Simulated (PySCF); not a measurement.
# Run report: H4SO4F2, geometry relaxation

- system: H4SO4F2
- method: PBE0-D3(BJ)/def2-SVPD geometry optimisation, gas phase (PySCF 2.14.0)

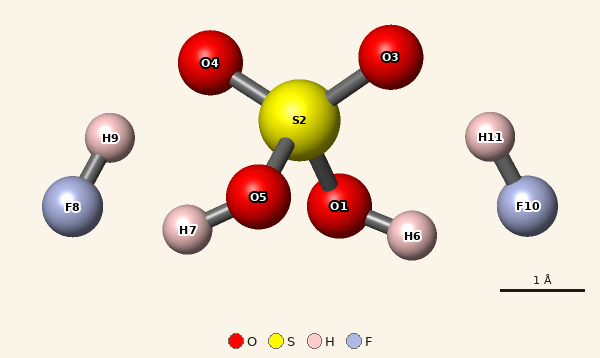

Fig. 1: The starting structure (ball-and-stick view, seen at a tilt; atoms are numbered from 1 in the order of the input). Bond lengths as drawn: F–H 0.98 Å, H–O 0.96 Å and O–S 1.39 to 1.56 Å.

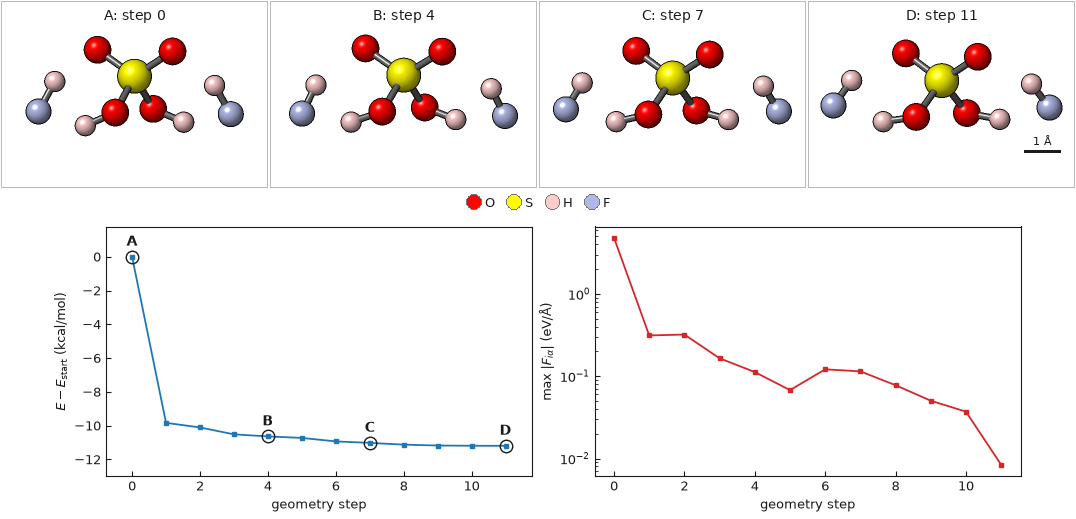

Fig. 2: Frames of the relaxation (ball-and-stick view, seen on its broad side) above the curves, on which the letters mark them (steps are counted from 0).

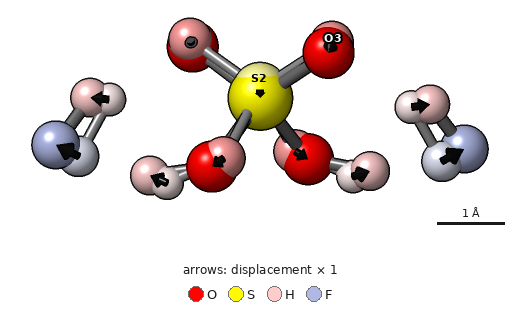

Fig. 3: Start (faint) and end (solid) with the displacements as black arrows, at true length (ball-and-stick view, seen on its broad side). The two geometries are laid on each other by the best rigid fit. F8 moves most after the best rigid fit: 0.43 Å. Largest moves by element: F 0.43 Å, H 0.31 Å, O 0.23 Å, S 0.12 Å. Among the contacts that change: S2–O4 1.390 → 1.456 Å, S2–O3 1.423 → 1.457 Å, S2–O5 1.553 → 1.583 Å, F10–H11 0.975 → 0.947 Å. Among the angles that change: S2–O5–H7 113.2° → 109.3°, O3–S2–O4 117.9° → 120.4°. The energy falls by 11.2 kcal/mol in 11 geometry steps. Largest force component: 4.8 eV/Å at the start, 0.0084 eV/Å at the end. (Atoms are counted from 1 in the order of the input.)

The input that produced these results follows, with the program's output.

Input file
```
{"job": {"xc": "PBE0", "basis": "def2-SVPD", "d3": "d3bj", "grid": 2, "kind": "geom", "shake": 0.01}, "charge": 0, "multiplicity": 1, "parts": [{"atoms": "0-6", "charge": 0, "multiplicity": 1}, {"atoms": "7-8", "charge": 0, "multiplicity": 1}, {"atoms": "9-10", "charge": 0, "multiplicity": 1}]}
O      0.030830     0.923882    -0.849818
S     -0.864078     0.609556     0.387290
O     -0.743158     1.637198     1.363441
O     -2.135711     0.312435    -0.088704
O     -0.194773    -0.670616     0.958500
H      0.850506     1.367340    -0.616462
H     -0.405544    -1.461116     0.460594
F     -1.650778    -1.933441    -0.840044
H     -2.105178    -1.079075    -0.672825
F      1.595894     2.148047     0.911637
H      0.717361     2.098970     1.332558
```

The first line tells a small driver script what to run in PySCF; the rest is the geometry in Å.

Launch command:
```bash
OMP_NUM_THREADS=1 python <driver script> task.json out
```

Log
```
step   0  E = -900.03573077  max force = 0.093528
step   1  E = -900.05140091  max force = 0.006090
step   2  E = -900.05183289  max force = 0.006246
step   3  E = -900.05248542  max force = 0.003214
step   4  E = -900.05267830  max force = 0.002187
step   5  E = -900.05282317  max force = 0.001319
step   6  E = -900.05315162  max force = 0.002360
step   7  E = -900.05329089  max force = 0.002229
step   8  E = -900.05345588  max force = 0.001513
step   9  E = -900.05353977  max force = 0.000980
step  10  E = -900.05356114  max force = 0.000721
step  11  E = -900.05356860  max force = 0.000162
optimisation converged
```

Trajectory as extended XYZ (Å, eV, eV/Å), 12 frames, from step=0 to step=11
```
11
Properties=species:S:1:pos:R:3:forces:R:3 step=0 energy=-24491.21970
O     0.0308    0.9239   -0.8498   -0.5989  -0.1558  -1.2580
S    -0.8641    0.6096    0.3873    3.5050  -0.0686   0.2823
O    -0.7432    1.6372    1.3634    0.1638   1.5046   1.8234
O    -2.1357    0.3124   -0.0887   -4.8094  -0.7438  -1.8361
O    -0.1948   -0.6706    0.9585    0.8759   0.2520   1.5646
H     0.8505    1.3673   -0.6165    0.8493   0.4801   0.5731
H    -0.4055   -1.4611    0.4606   -0.4890  -0.8494  -0.8555
F    -1.6508   -1.9334   -0.8400   -0.4865   0.4831   0.0960
H    -2.1052   -1.0791   -0.6728    0.4598  -1.1680  -0.3356
F     1.5959    2.1481    0.9116   -0.3985   0.0988   0.2803
H     0.7174    2.0990    1.3326    0.9284   0.1669  -0.3344
11
Properties=species:S:1:pos:R:3:forces:R:3 step=1 energy=-24491.64611
O     0.0104    0.9801   -0.8490   -0.0401   0.0470   0.0641
S    -0.8962    0.6367    0.4043   -0.2112   0.1809   0.1699
O    -0.7462    1.6683    1.4262   -0.0732  -0.2555  -0.1494
O    -2.2203    0.3278   -0.1209    0.1204   0.1655   0.0345
O    -0.2337   -0.6742    0.9983   -0.0286   0.0294  -0.0150
H     0.8278    1.4214   -0.5211    0.0900   0.0460   0.0277
H    -0.5026   -1.4352    0.4339   -0.0551  -0.0757  -0.0381
F    -1.6807   -2.0149   -0.8216    0.1103  -0.3132  -0.0213
H    -2.1456   -1.1958   -0.7376   -0.0999   0.0588  -0.0188
F     1.6462    2.2123    0.8891    0.1832   0.0541  -0.1035
H     0.8228    2.1739    1.3566    0.0042   0.0627   0.0498
11
Properties=species:S:1:pos:R:3:forces:R:3 step=2 energy=-24491.65786
O    -0.0008    1.0411   -0.7975   -0.0414  -0.0268   0.0018
S    -0.9379    0.6676    0.4254   -0.2094   0.2016   0.1102
O    -0.7866    1.6501    1.4903    0.2673  -0.0198  -0.1049
O    -2.2581    0.4195   -0.1370    0.1828  -0.3212  -0.0820
O    -0.3116   -0.6784    0.9820   -0.0190   0.0273  -0.0109
H     0.8287    1.4473   -0.4517    0.0370   0.0228   0.0135
H    -0.5795   -1.4240    0.3952   -0.0091  -0.0512  -0.0077
F    -1.6773   -2.0697   -0.8226   -0.1356   0.3088   0.0889
H    -2.1447   -1.2456   -0.7532   -0.0289  -0.2148  -0.1194
F     1.6810    2.2325    0.8691   -0.2098   0.0072   0.0849
H     0.8651    2.2017    1.3546    0.1662   0.0661   0.0256
11
Properties=species:S:1:pos:R:3:forces:R:3 step=3 energy=-24491.67562
O     0.0126    1.0352   -0.7986   -0.0032  -0.0260  -0.0463
S    -0.9250    0.6558    0.4215    0.0037  -0.0251   0.0002
O    -0.7610    1.6393    1.4818    0.0154  -0.0047  -0.0103
O    -2.2366    0.3837   -0.1479    0.0360  -0.0069  -0.0120
O    -0.2998   -0.6907    0.9767    0.0519   0.0108   0.0313
H     0.8379    1.4508   -0.4506   -0.0397   0.0095   0.0278
H    -0.5781   -1.4384    0.3958   -0.0496   0.0354  -0.0002
F    -1.6790   -2.0638   -0.8034   -0.1652   0.0732  -0.0464
H    -2.1853   -1.2625   -0.7862    0.1110  -0.1254   0.0208
F     1.6757    2.2426    0.8608   -0.0752   0.0689   0.1268
H     0.8853    2.2277    1.3846    0.1149  -0.0098  -0.0917
11
Properties=species:S:1:pos:R:3:forces:R:3 step=4 energy=-24491.68087
O     0.0184    1.0232   -0.8094    0.1125   0.0325   0.0238
S    -0.9128    0.6479    0.4161   -0.0149  -0.0023  -0.0036
O    -0.7430    1.6408    1.4663   -0.0641  -0.0207   0.0018
O    -2.2216    0.3601   -0.1509   -0.0108   0.0733   0.0259
O    -0.2848   -0.6926    0.9806    0.0010  -0.0921  -0.0614
H     0.8333    1.4565   -0.4582   -0.0194   0.0008  -0.0399
H    -0.5846   -1.4401    0.4097    0.0097  -0.0032   0.0391
F    -1.7133   -2.0825   -0.8175   -0.0037  -0.0310   0.0192
H    -2.1849   -1.2650   -0.7858   -0.0157   0.0031   0.0024
F     1.6882    2.2736    0.8801   -0.0143   0.0173  -0.0047
H     0.8910    2.2293    1.3861    0.0197   0.0223  -0.0026
11
Properties=species:S:1:pos:R:3:forces:R:3 step=5 energy=-24491.68481
O     0.0378    1.0254   -0.8067    0.0674  -0.0171   0.0237
S    -0.9025    0.6406    0.4101    0.0038   0.0082   0.0008
O    -0.7369    1.6239    1.4694   -0.0262  -0.0040   0.0172
O    -2.2098    0.3660   -0.1661   -0.0161   0.0273  -0.0021
O    -0.2861   -0.7091    0.9681    0.0152  -0.0309  -0.0570
H     0.8472    1.4647   -0.4520   -0.0111   0.0057  -0.0126
H    -0.5969   -1.4546    0.4014   -0.0004  -0.0068   0.0160
F    -1.7301   -2.0942   -0.8131    0.0157  -0.0678   0.0162
H    -2.1917   -1.2721   -0.7887   -0.0455   0.0531   0.0007
F     1.6908    2.2921    0.8816    0.0288   0.0225  -0.0228
H     0.8983    2.2406    1.3916   -0.0315   0.0098   0.0200
11
Properties=species:S:1:pos:R:3:forces:R:3 step=6 energy=-24491.69375
O     0.1307    1.0189   -0.7926   -0.0609  -0.0775   0.0148
S    -0.8517    0.6098    0.3852    0.0900  -0.0805  -0.0473
O    -0.7013    1.5547    1.4795    0.0627   0.0559   0.0435
O    -2.1480    0.3788   -0.2315   -0.0501  -0.0501  -0.0439
O    -0.2741   -0.7727    0.9094    0.0332   0.1063   0.0041
H     0.9107    1.4870   -0.4153    0.0401   0.0365   0.0320
H    -0.6335   -1.5051    0.3567   -0.0299  -0.0234  -0.0325
F    -1.8102   -2.1433   -0.7913    0.0157  -0.0553   0.0070
H    -2.2272   -1.2987   -0.8022   -0.0505   0.0880   0.0035
F     1.7037    2.3794    0.8950    0.0711   0.0110  -0.0564
H     0.9210    2.2821    1.4078   -0.1213  -0.0109   0.0751
11
Properties=species:S:1:pos:R:3:forces:R:3 step=7 energy=-24491.69754
O     0.1922    1.0050   -0.7935   -0.0872  -0.1019   0.0059
S    -0.8094    0.5884    0.3653    0.1146  -0.0195  -0.0479
O    -0.6620    1.5197    1.4720    0.0280   0.0442   0.0718
O    -2.1029    0.3806   -0.2659   -0.0345  -0.0883  -0.0467
O    -0.2527   -0.8073    0.8765    0.0098   0.1010  -0.0148
H     0.9529    1.4957   -0.4058    0.0339   0.0405   0.0534
H    -0.6461   -1.5317    0.3364   -0.0191  -0.0308  -0.0282
F    -1.8598   -2.1662   -0.7816    0.0130   0.0073   0.0231
H    -2.2439   -1.3055   -0.8015   -0.0369   0.0581  -0.0049
F     1.7008    2.4223    0.9040    0.0887   0.0264  -0.0441
H     0.9218    2.3033    1.4189   -0.1104  -0.0370   0.0324
11
Properties=species:S:1:pos:R:3:forces:R:3 step=8 energy=-24491.70203
O     0.2976    0.9757   -0.7885   -0.0675  -0.0536   0.0370
S    -0.7373    0.5401    0.3320    0.0316  -0.0357   0.0194
O    -0.6140    1.4461    1.4641    0.0778   0.0477   0.0101
O    -2.0207    0.3550   -0.3284   -0.0217  -0.0042  -0.0568
O    -0.2072   -0.8729    0.8188    0.0181   0.0702  -0.0295
H     1.0156    1.5127   -0.3785    0.0287   0.0221   0.0196
H    -0.6504   -1.5834    0.2976   -0.0245  -0.0175  -0.0165
F    -1.9382   -2.1851   -0.7547    0.0125  -0.0155   0.0062
H    -2.2746   -1.3040   -0.7982    0.0184   0.0338   0.0150
F     1.7008    2.4993    0.9250   -0.0738  -0.0343  -0.0074
H     0.9134    2.3230    1.4156    0.0005  -0.0130   0.0028
11
Properties=species:S:1:pos:R:3:forces:R:3 step=9 energy=-24491.70431
O     0.3079    0.9697   -0.7908   -0.0354  -0.0133   0.0176
S    -0.7270    0.5412    0.3298    0.0504  -0.0221  -0.0437
O    -0.5964    1.4510    1.4593   -0.0238  -0.0211   0.0184
O    -2.0116    0.3596   -0.3310   -0.0084   0.0096   0.0046
O    -0.1985   -0.8718    0.8135   -0.0101   0.0386   0.0085
H     1.0243    1.5097   -0.3790    0.0189   0.0216   0.0045
H    -0.6471   -1.5812    0.2938   -0.0155  -0.0141  -0.0030
F    -1.9343   -2.1750   -0.7492    0.0064  -0.0004   0.0092
H    -2.2635   -1.2897   -0.7869    0.0123   0.0103   0.0023
F     1.6836    2.4890    0.9195    0.0157   0.0080  -0.0125
H     0.8962    2.3075    1.4105   -0.0105  -0.0171  -0.0060
11
Properties=species:S:1:pos:R:3:forces:R:3 step=10 energy=-24491.70489
O     0.3140    0.9698   -0.7895   -0.0217  -0.0075   0.0130
S    -0.7230    0.5384    0.3269    0.0371  -0.0152  -0.0044
O    -0.5947    1.4431    1.4612   -0.0147   0.0031   0.0012
O    -2.0071    0.3605   -0.3365   -0.0062   0.0083  -0.0010
O    -0.1986   -0.8754    0.8094   -0.0032   0.0155  -0.0067
H     1.0276    1.5143   -0.3768    0.0042   0.0093   0.0007
H    -0.6529   -1.5837    0.2921   -0.0051  -0.0150   0.0013
F    -1.9348   -2.1715   -0.7434    0.0041  -0.0068   0.0041
H    -2.2572   -1.2832   -0.7835    0.0007   0.0096  -0.0023
F     1.6784    2.4901    0.9166    0.0091   0.0046  -0.0047
H     0.8916    2.2997    1.4067   -0.0042  -0.0059  -0.0012
11
Properties=species:S:1:pos:R:3:forces:R:3 step=11 energy=-24491.70509
O     0.3200    0.9689   -0.7881    0.0083  -0.0008   0.0084
S    -0.7179    0.5343    0.3250    0.0034   0.0036  -0.0061
O    -0.5923    1.4372    1.4614    0.0006  -0.0038   0.0021
O    -2.0013    0.3605   -0.3412   -0.0082  -0.0074   0.0030
O    -0.1962   -0.8810    0.8046    0.0019   0.0071  -0.0044
H     1.0294    1.5194   -0.3750   -0.0030  -0.0021  -0.0053
H    -0.6559   -1.5896    0.2916   -0.0033   0.0031   0.0014
F    -1.9386   -2.1709   -0.7386    0.0003  -0.0011  -0.0005
H    -2.2547   -1.2799   -0.7829    0.0005   0.0002   0.0003
F     1.6759    2.4945    0.9157   -0.0040  -0.0023   0.0001
H     0.8897    2.2962    1.4046    0.0035   0.0036   0.0009
```

Results in brief

| quantity | value |
| --- | --- |
| outcome | converged |
| total energy | −900.053569 hartree |
| dipole moment | 0.48 D |
| point group | C2 |
| hardware | 1 CPU thread, shared host |
| wall time | 2.4 min |
| peak memory | 0.89 GiB |

Hardware used: one thread of Intel Xeon 6975P-C. The machine was shared with other jobs.
